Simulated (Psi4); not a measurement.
**MP2/cc-pVTZ (Cholesky decomposition, density fitting for correlation, cholesky tolerance 1e-05, sweep point 7) run of P2H4**

What is the vertical electron affinity of P2H4 at MP2/cc-pVTZ (Cholesky decomposition, density fitting for correlation, cholesky tolerance 1e-05, sweep point 7)? 

The results are computed with Psi4 1.11.

2 further runs of the same task are left out: 2 set aside as unsound or not needed.

### 1 The structure to begin with

The species is P2H4 (6 atoms), meant as a singlet with charge 0. Geometry: relaxed at GFN2-xTB.

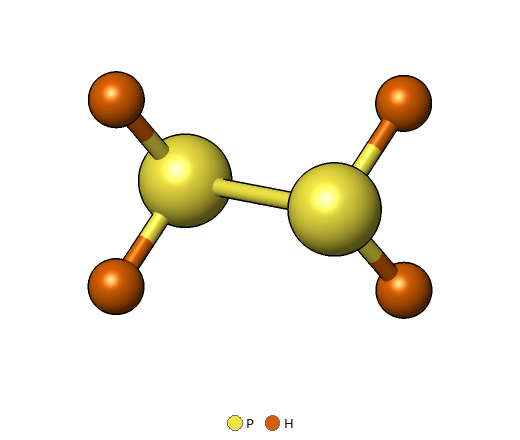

Viewed from a chosen angle; phosphorus yellow, hydrogen orange.

### 2 The energy at MP2/cc-pVTZ (Cholesky decomposition, density fitting for correlation, cholesky tolerance 1e-05, sweep point 7)

File input.inp:

```
memory 1.6 GB

molecule {
  0 1
  P     -0.283120    -0.174900    -1.025310
  P      0.283570     0.173040     1.022920
  H     -1.638040     0.064280    -0.786220
  H     -0.441740    -1.549570    -0.845880
  H      1.639250    -0.062150     0.789640
  H      0.440080     1.549300     0.844850
  units angstrom
  symmetry c1
}

set globals {
  basis cc-pVTZ
  puream true
  scf_type cd
  num_frozen_docc 10
  cholesky_tolerance 1e-05
}

e = energy('mp2')
print_variables()
```

Started as:

```
$ psi4 input.inp input.out -n 1
```

input.out:

```text
[...]
  Running in c1 symmetry.
[...]
  Nuclear repulsion =   91.209731348264143
[...]
  Multiplicity = 1
[...]
  Nalpha       = 17
  Nbeta        = 17
[...]
    Number of basis functions: 124
[...]
   @RHF iter   1:  -683.77553487707019   -2.60971e-01   1.82657e-03 ADIIS/DIIS
[...]
   @RHF iter  10:  -683.82216706228087   -1.23919e-11   3.70053e-09 DIIS
[...]
    Orbital Energies [Eh]
    ---------------------
    Doubly Occupied:
       1A    -79.943866     2A    -79.943798     3A     -7.488756
       4A     -7.488550     5A     -5.382063     6A     -5.381950
       7A     -5.381862     8A     -5.381656     9A     -5.380927
      10A     -5.380742    11A     -0.920678    12A     -0.781016
      13A     -0.561674    14A     -0.500502    15A     -0.465876
      16A     -0.452635    17A     -0.338042
[...]
  @RHF Final Energy:  -683.82216706228087
   => Energetics <=
    Nuclear Repulsion Energy =             91.2097313482641425
    One-Electron Energy =               -1127.7146087258940952
    Two-Electron Energy =                 352.6827103153490839
    Total Energy =                       -683.8221670622808688
[...]
 Multipole Moments:
 ------------------------------------------------------------------------------------
     Multipole            Electronic (a.u.)      Nuclear  (a.u.)        Total (a.u.)
 ------------------------------------------------------------------------------------
 L = 1.  Multiply by 2.5417464519 to convert [e a0] to [Debye]
 Dipole X            :          0.0016964           -0.0012262            0.0004702
 Dipole Y            :         -0.0058556            0.0050683           -0.0007873
 Dipole Z            :         -0.0073415            0.0065125           -0.0008290
 Magnitude           :                                                    0.0012361
[...]
```

Run time: 19 s. Hardware: 1 thread of AMD EPYC 7R43 (Zen 3), shared host; peak memory 0.49 GiB.

### 3 The doublet anion, same level

File calc.in:

```
memory 1.6 GB

molecule m {
  -1 2
  P     -0.283120    -0.174900    -1.025310
  P      0.283570     0.173040     1.022920
  H     -1.638040     0.064280    -0.786220
  H     -0.441740    -1.549570    -0.845880
  H      1.639250    -0.062150     0.789640
  H      0.440080     1.549300     0.844850
  symmetry c1
}

set basis cc-pVTZ
set reference uhf
set puream true
set scf_type cd
set num_frozen_docc 10
set cholesky_tolerance 1e-05
set maxiter 150

energy_value, wavefunction = energy('mp2', return_wfn=True)
```

Started as:

```
$ psi4 calc.in calc.out -n 1
```

calc.out:

```text
[...]
  Running in c1 symmetry.
[...]
  Nuclear repulsion =   91.209731348264143
[...]
  Multiplicity = 2
[...]
  Nalpha       = 18
  Nbeta        = 17
[...]
    Number of basis functions: 124
[...]
   @UHF iter   1:  -683.61761310273721   -1.03049e-01   2.72426e-03 DIIS/ADIIS
[...]
   @UHF iter  21:  -683.71536344613310   -1.43700e-10   7.41252e-09 DIIS
[...]
   @S^2 Observed:                7.820706269E-01
[...]
    Orbital Energies [Eh]
    ---------------------
    Alpha Occupied:
       1A    -79.710926     2A    -79.710809     3A     -7.257929
       4A     -7.257762     5A     -5.153820     6A     -5.153306
       7A     -5.149884     8A     -5.149871     9A     -5.148487
      10A     -5.148427    11A     -0.709035    12A     -0.576604
      13A     -0.353848    14A     -0.293329    15A     -0.265395
      16A     -0.246482    17A     -0.138684    18A      0.084292
    Alpha Virtual:
      19A      0.289042    20A      0.322532    21A      0.352022
      22A      0.352207    23A      0.451562    24A      0.457386
      25A      0.493672    26A      0.535327    27A      0.563051
[...]
  @UHF Final Energy:  -683.71536344613310
   => Energetics <=
    Nuclear Repulsion Energy =             91.2097313482641425
    One-Electron Energy =               -1135.2513608074955300
    Two-Electron Energy =                 360.3262660130983477
    Total Energy =                       -683.7153634461330967
  UHF NO Occupations:
  HONO-2 :   16  A 1.9986658
  HONO-1 :   17  A 1.9861571
[...]
 Multipole Moments:
 ------------------------------------------------------------------------------------
     Multipole            Electronic (a.u.)      Nuclear  (a.u.)        Total (a.u.)
 ------------------------------------------------------------------------------------
 L = 1.  Multiply by 2.5417464519 to convert [e a0] to [Debye]
 Dipole X            :          0.0014455           -0.0012262            0.0002193
 Dipole Y            :         -0.0073904            0.0050683           -0.0023221
 Dipole Z            :         -0.0011884            0.0065125            0.0053241
 Magnitude           :                                                    0.0058126
[...]
```

Wall time 16 s (1 thread of AMD EPYC 7R43 (Zen 3), shared host); peak memory 0.47 GiB.

### 4 Summary of results

Level: MP2/cc-pVTZ (Cholesky decomposition, density fitting for correlation, cholesky tolerance 1e-05, sweep point 7), 10 core orbitals frozen.

| quantity | value |
| --- | --- |
| singlet P2H4: total energy | -684.14194 Eh |
| singlet P2H4: HOMO energy (Hartree–Fock orbitals) | -9.20 eV |
| singlet P2H4: LUMO energy (Hartree–Fock orbitals) | 3.23 eV |
| singlet P2H4: HOMO–LUMO gap (Hartree–Fock orbitals) | 12.43 eV |
| singlet P2H4: correlation energy (10 core orbitals frozen) | -319.8 mEh |
| doublet anion: total energy | -684.05854 Eh |
| doublet anion: HOMO energy (Hartree–Fock orbitals) (highest over α and β) | 2.29 eV |
| doublet anion: LUMO energy (Hartree–Fock orbitals) (lowest over α and β) | 7.87 eV |
| doublet anion: correlation energy (10 core orbitals frozen) | -343.2 mEh |
| doublet anion: ⟨S²⟩ of the reference determinant | 0.782 |
| vertical electron affinity (to the doublet anion) | -2.269 eV |

The anion lies 2.27 eV (219 kJ/mol) above the neutral: the electron isn't bound at this level, and such a value depends on the basis. Without diffuse functions anions come out too high. The HOMO (doublet anion) lies at positive energy, 2.29 eV: the electron is unbound at this level or held by a compact basis; values depend on the basis.
